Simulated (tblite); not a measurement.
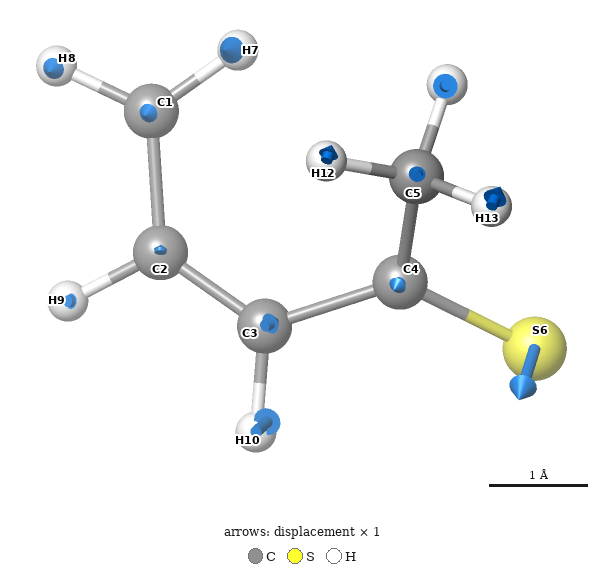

This is a relaxation of C5H7S (multiplicity 2). The starting structure is drawn; blue arrows show the displacements, at their true length. The two geometries are superimposed by the best rigid fit.

A ball-and-stick model, seen at a tilt.

Theory: GFN2-xTB geometry optimisation, gas phase in tblite 0.8.0. 

> Atoms of which element are displaced furthest, and by how much?

Sulfur: up to 0.90 Å, against 0.60 Å for hydrogen.

> What happened in the run?

The largest move after the best rigid fit is that of the S atom, 0.90 Å. By element the largest moves are S 0.90 Å, H 0.60 Å, C 0.23 Å. Among the contacts that change: C–C 1.498 → 1.370 Å, C–C 1.320 → 1.429 Å, C–C 1.447 → 1.341 Å, C–C 1.530 → 1.493 Å. Bond angles that change, for instance: C–C–C 118.5° → 125.2°, C–C–H 118.4° → 113.8°, C–C–H 113.1° → 117.6°. Among other motions, groups turn about C–C by about 40°, C–C by about 25°. After 93 geometry steps the energy has fallen by 18.2 kcal/mol.

The GFN2-xTB geometry optimisation behind this (13 atoms in its input) took 0.4 s (wall time) on one thread of Arm Neoverse V2, with a peak memory of 0.18 GiB. The host was shared with other jobs.
